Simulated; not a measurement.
# Molecular dynamics, with input and output: BSiHSF₂ (part 1 of 4)

BSiHSF₂, computed with RKS PBE-D4/6-31G*.

It belongs to a series of runs on one base structure; here: dynamics from the last frame of an earlier run. Figures and captions count atoms from 1; the log counts them from 0 in places.

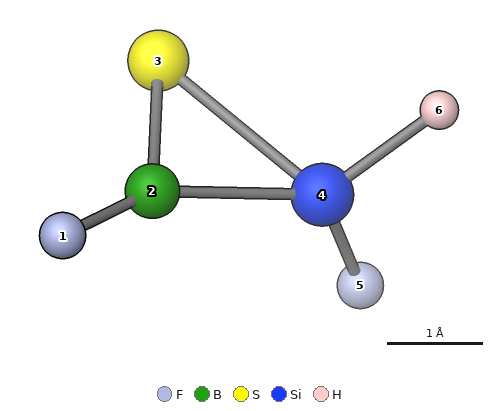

**Figure 1.** The starting structure (ball-and-stick view, seen at a tilt; atoms are numbered from 1 in the order of the input). Bond lengths as drawn: B–F 1.29 Å, B–S 1.86 Å, B–Si 1.94 Å, F–Si 1.56 Å, H–Si 1.54 Å and S–Si 2.28 Å.

Input file
```yaml
crystal:
  periodic: [false, false, false]
  atoms:
    - { symbol: F, position_ang: [0.12846, -2.460478, 0.08832] }
    - { symbol: B, position_ang: [-0.128196, -1.19704, 0.059797] }
    - { symbol: S, position_ang: [-1.686907, -0.23234, -0.245365] }
    - { symbol: Si, position_ang: [0.381634, 0.679609, 0.064671] }
    - { symbol: F, position_ang: [0.965865, 1.399346, -1.186279] }
    - { symbol: H, position_ang: [0.208388, 1.788275, 1.115861] }
basis:
  gaussian: { orbitals: "6-31G*" }
hamiltonian:
  xc: pbe
  dispersion: d4
md:
  timestep: 0.5
  n_steps: 150
  ensemble: nvt_nose_hoover
  temperature: 200.0
  initial_velocities: maxwell_boltzmann
  seed: 730346
  nose_hoover: { tau: 100.0, chain_length: 1 }
  masses: [{ species: H, mass: 10.0 }]
scf:
  lower_state_search: "off"
```

Launched with:
```bash
dft run input.yaml --threads 1 --pin off --max-ram 2048MiB --backend cpu --events-out ev --progress --plain --runs-dir out
```

What the program printed
```
Engine: dft, aarch64-unknown-linux-gnu
Functional definition: PBE
  parameter kappa = 0.804
  parameter beta = 0.06672455060314922
  exchange = pbe_x(kappa = kappa, mu = beta*pi^2/3)
  correlation = pbe_c(beta = beta)
these checks for a lower state are left out or cut short: stability, starts, cluster_reference, orbital_swaps, neighbouring_geometries, increment
849 factors; their error is unknown
mean field evaluation 1: about -24824.1561 eV, gradient 3.6e1 eV
mean field evaluation 2: about -24819.6993 eV, gradient 6.5e1 eV
mean field evaluation 4: about -24826.5275 eV, gradient 2.4e0 eV
mean field evaluation 8: about -24826.5456 eV, gradient 1.5e-1 eV
mean field evaluation 16: about -24826.4732 eV, gradient 3.3e-4 eV
mean field -24826.47318641 eV, -912.3560616127 hartree, gradient 1.4e-6 eV, S^2 0.000000; 0 other end points of the search recorded, 0 dependent functions left out
the calculation of the forces begins
reference -24826.47321919 eV, -912.3560628174 hartree; 27, 27 occupied and 58, 58 virtual orbitals, 849 factors
md step     0: t =     0.00 fs  T =   200.0 K  F+E_penalty+E_count = -24826.62633429 eV  E_kin = 0.103408 eV  conserved = -24826.52292629 eV  (19 SCF iters)
these checks for a lower state are left out or cut short: stability, starts, cluster_reference, orbital_swaps, neighbouring_geometries, increment
849 factors; their error is unknown
mean field -24826.49416571 eV, -912.3568325878 hartree, gradient 9.8e-7 eV, S^2 0.000000; 0 other end points of the search recorded, 0 dependent functions left out
the calculation of the forces begins
reference -24826.49419849 eV, -912.3568337924 hartree; 27, 27 occupied and 58, 58 virtual orbitals, 849 factors
md step     1: t =     0.50 fs  T =   240.3 K  F+E_penalty+E_count = -24826.64722851 eV  E_kin = 0.124239 eV  conserved = -24826.52298904 eV  (22 SCF iters)
[... from here on the SCF iterations and repeated set-up lines of each step are left out, up to the last step ...]
md step     2: t =     1.00 fs  T =   282.0 K  F+E_penalty+E_count = -24826.66888322 eV  E_kin = 0.145831 eV  conserved = -24826.52305062 eV  (22 SCF iters)
md step     3: t =     1.50 fs  T =   323.4 K  F+E_penalty+E_count = -24826.69029905 eV  E_kin = 0.167185 eV  conserved = -24826.52310719 eV  (22 SCF iters)
md step     4: t =     2.00 fs  T =   362.4 K  F+E_penalty+E_count = -24826.71055008 eV  E_kin = 0.187376 eV  conserved = -24826.52315584 eV  (22 SCF iters)
md step     5: t =     2.50 fs  T =   397.6 K  F+E_penalty+E_count = -24826.72883244 eV  E_kin = 0.205600 eV  conserved = -24826.52319423 eV  (22 SCF iters)
md step     6: t =     3.00 fs  T =   427.8 K  F+E_penalty+E_count = -24826.74450075 eV  E_kin = 0.221209 eV  conserved = -24826.52322124 eV  (22 SCF iters)
md step     7: t =     3.50 fs  T =   452.1 K  F+E_penalty+E_count = -24826.75708880 eV  E_kin = 0.233734 eV  conserved = -24826.52323646 eV  (22 SCF iters)
md step     8: t =     4.00 fs  T =   469.8 K  F+E_penalty+E_count = -24826.76631752 eV  E_kin = 0.242893 eV  conserved = -24826.52324063 eV  (22 SCF iters)
md step     9: t =     4.50 fs  T =   480.8 K  F+E_penalty+E_count = -24826.77208876 eV  E_kin = 0.248587 eV  conserved = -24826.52323443 eV  (22 SCF iters)
md step    10: t =     5.00 fs  T =   485.2 K  F+E_penalty+E_count = -24826.77447114 eV  E_kin = 0.250883 eV  conserved = -24826.52321906 eV  (22 SCF iters)
md step    11: t =     5.50 fs  T =   483.5 K  F+E_penalty+E_count = -24826.77367816 eV  E_kin = 0.249992 eV  conserved = -24826.52319671 eV  (22 SCF iters)
md step    12: t =     6.00 fs  T =   476.3 K  F+E_penalty+E_count = -24826.77003976 eV  E_kin = 0.246245 eV  conserved = -24826.52316908 eV  (22 SCF iters)
md step    13: t =     6.50 fs  T =   464.3 K  F+E_penalty+E_count = -24826.76397347 eV  E_kin = 0.240059 eV  conserved = -24826.52313810 eV  (22 SCF iters)
md step    14: t =     7.00 fs  T =   448.5 K  F+E_penalty+E_count = -24826.75595397 eV  E_kin = 0.231910 eV  conserved = -24826.52310544 eV  (22 SCF iters)
md step    15: t =     7.50 fs  T =   430.0 K  F+E_penalty+E_count = -24826.74648476 eV  E_kin = 0.222303 eV  conserved = -24826.52307314 eV  (22 SCF iters)
md step    16: t =     8.00 fs  T =   409.5 K  F+E_penalty+E_count = -24826.73607021 eV  E_kin = 0.211745 eV  conserved = -24826.52304226 eV  (22 SCF iters)
md step    17: t =     8.50 fs  T =   388.2 K  F+E_penalty+E_count = -24826.72519290 eV  E_kin = 0.200719 eV  conserved = -24826.52301384 eV  (23 SCF iters)
md step    18: t =     9.00 fs  T =   366.8 K  F+E_penalty+E_count = -24826.71429444 eV  E_kin = 0.189668 eV  conserved = -24826.52298980 eV  (23 SCF iters)
md step    19: t =     9.50 fs  T =   346.2 K  F+E_penalty+E_count = -24826.70375630 eV  E_kin = 0.178975 eV  conserved = -24826.52297001 eV  (23 SCF iters)
md step    20: t =    10.00 fs  T =   326.8 K  F+E_penalty+E_count = -24826.69389009 eV  E_kin = 0.168953 eV  conserved = -24826.52295481 eV  (23 SCF iters)
md step    21: t =    10.50 fs  T =   309.1 K  F+E_penalty+E_count = -24826.68492931 eV  E_kin = 0.159835 eV  conserved = -24826.52294528 eV  (23 SCF iters)
md step    22: t =    11.00 fs  T =   293.5 K  F+E_penalty+E_count = -24826.67702274 eV  E_kin = 0.151771 eV  conserved = -24826.52294103 eV  (23 SCF iters)
md step    23: t =    11.50 fs  T =   280.1 K  F+E_penalty+E_count = -24826.67023552 eV  E_kin = 0.144825 eV  conserved = -24826.52294190 eV  (23 SCF iters)
md step    24: t =    12.00 fs  T =   268.8 K  F+E_penalty+E_count = -24826.66455166 eV  E_kin = 0.138982 eV  conserved = -24826.52294708 eV  (23 SCF iters)
md step    25: t =    12.50 fs  T =   259.5 K  F+E_penalty+E_count = -24826.65988267 eV  E_kin = 0.134152 eV  conserved = -24826.52295664 eV  (23 SCF iters)
md step    26: t =    13.00 fs  T =   251.8 K  F+E_penalty+E_count = -24826.65607638 eV  E_kin = 0.130186 eV  conserved = -24826.52296936 eV  (23 SCF iters)
md step    27: t =    13.50 fs  T =   245.4 K  F+E_penalty+E_count = -24826.65293304 eV  E_kin = 0.126882 eV  conserved = -24826.52298406 eV  (23 SCF iters)
md step    28: t =    14.00 fs  T =   239.9 K  F+E_penalty+E_count = -24826.65022366 eV  E_kin = 0.124014 eV  conserved = -24826.52299973 eV  (24 SCF iters)
md step    29: t =    14.50 fs  T =   234.7 K  F+E_penalty+E_count = -24826.64770960 eV  E_kin = 0.121344 eV  conserved = -24826.52301395 eV  (23 SCF iters)
md step    30: t =    15.00 fs  T =   229.5 K  F+E_penalty+E_count = -24826.64516963 eV  E_kin = 0.118652 eV  conserved = -24826.52302658 eV  (23 SCF iters)
md step    31: t =    15.50 fs  T =   223.9 K  F+E_penalty+E_count = -24826.64241954 eV  E_kin = 0.115757 eV  conserved = -24826.52303510 eV  (23 SCF iters)
md step    32: t =    16.00 fs  T =   217.7 K  F+E_penalty+E_count = -24826.63933961 eV  E_kin = 0.112539 eV  conserved = -24826.52303846 eV  (23 SCF iters)
md step    33: t =    16.50 fs  T =   210.7 K  F+E_penalty+E_count = -24826.63589387 eV  E_kin = 0.108966 eV  conserved = -24826.52303559 eV  (22 SCF iters)
md step    34: t =    17.00 fs  T =   203.3 K  F+E_penalty+E_count = -24826.63214607 eV  E_kin = 0.105102 eV  conserved = -24826.52302594 eV  (22 SCF iters)
md step    35: t =    17.50 fs  T =   195.6 K  F+E_penalty+E_count = -24826.62826753 eV  E_kin = 0.101117 eV  conserved = -24826.52300970 eV  (22 SCF iters)
md step    36: t =    18.00 fs  T =   188.2 K  F+E_penalty+E_count = -24826.62453454 eV  E_kin = 0.097289 eV  conserved = -24826.52298753 eV  (23 SCF iters)
md step    37: t =    18.50 fs  T =   181.8 K  F+E_penalty+E_count = -24826.62131456 eV  E_kin = 0.093983 eV  conserved = -24826.52296106 eV  (23 SCF iters)
md step    38: t =    19.00 fs  T =   177.2 K  F+E_penalty+E_count = -24826.61903946 eV  E_kin = 0.091628 eV  conserved = -24826.52293243 eV  (23 SCF iters)
md step    39: t =    19.50 fs  T =   175.4 K  F+E_penalty+E_count = -24826.61816874 eV  E_kin = 0.090678 eV  conserved = -24826.52290517 eV  (23 SCF iters)
md step    40: t =    20.00 fs  T =   177.1 K  F+E_penalty+E_count = -24826.61914149 eV  E_kin = 0.091568 eV  conserved = -24826.52288218 eV  (23 SCF iters)
md step    41: t =    20.50 fs  T =   183.1 K  F+E_penalty+E_count = -24826.62232728 eV  E_kin = 0.094662 eV  conserved = -24826.52286642 eV  (23 SCF iters)
md step    42: t =    21.00 fs  T =   193.8 K  F+E_penalty+E_count = -24826.62797791 eV  E_kin = 0.100206 eV  conserved = -24826.52286058 eV  (23 SCF iters)
md step    43: t =    21.50 fs  T =   209.4 K  F+E_penalty+E_count = -24826.63618709 eV  E_kin = 0.108289 eV  conserved = -24826.52286642 eV  (23 SCF iters)
md step    44: t =    22.00 fs  T =   229.8 K  F+E_penalty+E_count = -24826.64686476 eV  E_kin = 0.118817 eV  conserved = -24826.52288484 eV  (23 SCF iters)
md step    45: t =    22.50 fs  T =   254.3 K  F+E_penalty+E_count = -24826.65972750 eV  E_kin = 0.131505 eV  conserved = -24826.52291433 eV  (23 SCF iters)
md step    46: t =    23.00 fs  T =   282.2 K  F+E_penalty+E_count = -24826.67431233 eV  E_kin = 0.145888 eV  conserved = -24826.52295337 eV  (23 SCF iters)
md step    47: t =    23.50 fs  T =   312.1 K  F+E_penalty+E_count = -24826.69000476 eV  E_kin = 0.161351 eV  conserved = -24826.52299887 eV  (22 SCF iters)
md step    48: t =    24.00 fs  T =   342.7 K  F+E_penalty+E_count = -24826.70608509 eV  E_kin = 0.177175 eV  conserved = -24826.52304843 eV  (22 SCF iters)
md step    49: t =    24.50 fs  T =   372.5 K  F+E_penalty+E_count = -24826.72177826 eV  E_kin = 0.192587 eV  conserved = -24826.52309726 eV  (22 SCF iters)
md step    50: t =    25.00 fs  T =   400.0 K  F+E_penalty+E_count = -24826.73631390 eV  E_kin = 0.206817 eV  conserved = -24826.52314258 eV  (22 SCF iters)
md step    51: t =    25.50 fs  T =   423.9 K  F+E_penalty+E_count = -24826.74897670 eV  E_kin = 0.219153 eV  conserved = -24826.52318130 eV  (23 SCF iters)
md step    52: t =    26.00 fs  T =   442.9 K  F+E_penalty+E_count = -24826.75915293 eV  E_kin = 0.228983 eV  conserved = -24826.52321172 eV  (23 SCF iters)
md step    53: t =    26.50 fs  T =   456.1 K  F+E_penalty+E_count = -24826.76636290 eV  E_kin = 0.235832 eV  conserved = -24826.52323208 eV  (22 SCF iters)
md step    54: t =    27.00 fs  T =   463.0 K  F+E_penalty+E_count = -24826.77028422 eV  E_kin = 0.239379 eV  conserved = -24826.52324215 eV  (22 SCF iters)
md step    55: t =    27.50 fs  T =   463.2 K  F+E_penalty+E_count = -24826.77076028 eV  E_kin = 0.239473 eV  conserved = -24826.52324193 eV  (22 SCF iters)
md step    56: t =    28.00 fs  T =   456.7 K  F+E_penalty+E_count = -24826.76779919 eV  E_kin = 0.236126 eV  conserved = -24826.52323179 eV  (22 SCF iters)
md step    57: t =    28.50 fs  T =   443.9 K  F+E_penalty+E_count = -24826.76156485 eV  E_kin = 0.229508 eV  conserved = -24826.52321333 eV  (22 SCF iters)
md step    58: t =    29.00 fs  T =   425.4 K  F+E_penalty+E_count = -24826.75235880 eV  E_kin = 0.219926 eV  conserved = -24826.52318765 eV  (22 SCF iters)
md step    59: t =    29.50 fs  T =   401.9 K  F+E_penalty+E_count = -24826.74060015 eV  E_kin = 0.207805 eV  conserved = -24826.52315618 eV  (22 SCF iters)
md step    60: t =    30.00 fs  T =   374.6 K  F+E_penalty+E_count = -24826.72680176 eV  E_kin = 0.193662 eV  conserved = -24826.52312022 eV  (22 SCF iters)
md step    61: t =    30.50 fs  T =   344.4 K  F+E_penalty+E_count = -24826.71154636 eV  E_kin = 0.178085 eV  conserved = -24826.52308175 eV  (22 SCF iters)
md step    62: t =    31.00 fs  T =   312.7 K  F+E_penalty+E_count = -24826.69546003 eV  E_kin = 0.161703 eV  conserved = -24826.52304199 eV  (22 SCF iters)
md step    63: t =    31.50 fs  T =   280.8 K  F+E_penalty+E_count = -24826.67918858 eV  E_kin = 0.145164 eV  conserved = -24826.52300247 eV  (22 SCF iters)
md step    64: t =    32.00 fs  T =   249.7 K  F+E_penalty+E_count = -24826.66337283 eV  E_kin = 0.129109 eV  conserved = -24826.52296452 eV  (22 SCF iters)
md step    65: t =    32.50 fs  T =   220.8 K  F+E_penalty+E_count = -24826.64862610 eV  E_kin = 0.114149 eV  conserved = -24826.52292989 eV  (22 SCF iters)
md step    66: t =    33.00 fs  T =   195.0 K  F+E_penalty+E_count = -24826.63551056 eV  E_kin = 0.100845 eV  conserved = -24826.52289893 eV  (22 SCF iters)
md step    67: t =    33.50 fs  T =   173.5 K  F+E_penalty+E_count = -24826.62452018 eV  E_kin = 0.089686 eV  conserved = -24826.52287374 eV  (23 SCF iters)
md step    68: t =    34.00 fs  T =   156.8 K  F+E_penalty+E_count = -24826.61605944 eV  E_kin = 0.081071 eV  conserved = -24826.52285470 eV  (23 SCF iters)
md step    69: t =    34.50 fs  T =   145.6 K  F+E_penalty+E_count = -24826.61043035 eV  E_kin = 0.075295 eV  conserved = -24826.52284276 eV  (23 SCF iters)
md step    70: t =    35.00 fs  T =   140.3 K  F+E_penalty+E_count = -24826.60781934 eV  E_kin = 0.072541 eV  conserved = -24826.52283813 eV  (23 SCF iters)
md step    71: t =    35.50 fs  T =   140.9 K  F+E_penalty+E_count = -24826.60829067 eV  E_kin = 0.072864 eV  conserved = -24826.52284163 eV  (23 SCF iters)
md step    72: t =    36.00 fs  T =   147.4 K  F+E_penalty+E_count = -24826.61178135 eV  E_kin = 0.076195 eV  conserved = -24826.52285304 eV  (23 SCF iters)
md step    73: t =    36.50 fs  T =   159.3 K  F+E_penalty+E_count = -24826.61810334 eV  E_kin = 0.082343 eV  conserved = -24826.52287192 eV  (23 SCF iters)
md step    74: t =    37.00 fs  T =   176.0 K  F+E_penalty+E_count = -24826.62695042 eV  E_kin = 0.090994 eV  conserved = -24826.52289791 eV  (23 SCF iters)
md step    75: t =    37.50 fs  T =   196.8 K  F+E_penalty+E_count = -24826.63790847 eV  E_kin = 0.101733 eV  conserved = -24826.52292933 eV  (23 SCF iters)
md step    76: t =    38.00 fs  T =   220.6 K  F+E_penalty+E_count = -24826.65047424 eV  E_kin = 0.114052 eV  conserved = -24826.52296522 eV  (22 SCF iters)
md step    77: t =    38.50 fs  T =   246.4 K  F+E_penalty+E_count = -24826.66407556 eV  E_kin = 0.127379 eV  conserved = -24826.52300413 eV  (22 SCF iters)
md step    78: t =    39.00 fs  T =   272.9 K  F+E_penalty+E_count = -24826.67809662 eV  E_kin = 0.141096 eV  conserved = -24826.52304397 eV  (22 SCF iters)
md step    79: t =    39.50 fs  T =   299.0 K  F+E_penalty+E_count = -24826.69190762 eV  E_kin = 0.154574 eV  conserved = -24826.52308302 eV  (22 SCF iters)
md step    80: t =    40.00 fs  T =   323.4 K  F+E_penalty+E_count = -24826.70489500 eV  E_kin = 0.167202 eV  conserved = -24826.52311928 eV  (22 SCF iters)
md step    81: t =    40.50 fs  T =   345.1 K  F+E_penalty+E_count = -24826.71649333 eV  E_kin = 0.178416 eV  conserved = -24826.52315072 eV  (22 SCF iters)
md step    82: t =    41.00 fs  T =   363.1 K  F+E_penalty+E_count = -24826.72621638 eV  E_kin = 0.187735 eV  conserved = -24826.52317536 eV  (22 SCF iters)
md step    83: t =    41.50 fs  T =   376.7 K  F+E_penalty+E_count = -24826.73368631 eV  E_kin = 0.194783 eV  conserved = -24826.52319197 eV  (22 SCF iters)
md step    84: t =    42.00 fs  T =   385.5 K  F+E_penalty+E_count = -24826.73865659 eV  E_kin = 0.199320 eV  conserved = -24826.52319903 eV  (22 SCF iters)
md step    85: t =    42.50 fs  T =   389.2 K  F+E_penalty+E_count = -24826.74103113 eV  E_kin = 0.201255 eV  conserved = -24826.52319647 eV  (22 SCF iters)
md step    86: t =    43.00 fs  T =   388.1 K  F+E_penalty+E_count = -24826.74087085 eV  E_kin = 0.200655 eV  conserved = -24826.52318377 eV  (22 SCF iters)
md step    87: t =    43.50 fs  T =   382.4 K  F+E_penalty+E_count = -24826.73839325 eV  E_kin = 0.197741 eV  conserved = -24826.52316186 eV  (22 SCF iters)
md step    88: t =    44.00 fs  T =   373.0 K  F+E_penalty+E_count = -24826.73395716 eV  E_kin = 0.192876 eV  conserved = -24826.52313219 eV  (23 SCF iters)
md step    89: t =    44.50 fs  T =   360.8 K  F+E_penalty+E_count = -24826.72803682 eV  E_kin = 0.186537 eV  conserved = -24826.52309780 eV  (23 SCF iters)
md step    90: t =    45.00 fs  T =   346.7 K  F+E_penalty+E_count = -24826.72118169 eV  E_kin = 0.179274 eV  conserved = -24826.52306139 eV  (23 SCF iters)
md step    91: t =    45.50 fs  T =   332.0 K  F+E_penalty+E_count = -24826.71397047 eV  E_kin = 0.171665 eV  conserved = -24826.52302620 eV  (23 SCF iters)
md step    92: t =    46.00 fs  T =   317.7 K  F+E_penalty+E_count = -24826.70695975 eV  E_kin = 0.164265 eV  conserved = -24826.52299563 eV  (23 SCF iters)
md step    93: t =    46.50 fs  T =   304.7 K  F+E_penalty+E_count = -24826.70063297 eV  E_kin = 0.157555 eV  conserved = -24826.52297210 eV  (24 SCF iters)
```

Time and hardware: the PBE-D4/6-31G* dynamics run behind this (6 atoms in its input) took 4 min of wall time on one thread of Arm Neoverse V1, with a peak memory of 0.099 GiB. The host was shared, and the program was a development build.
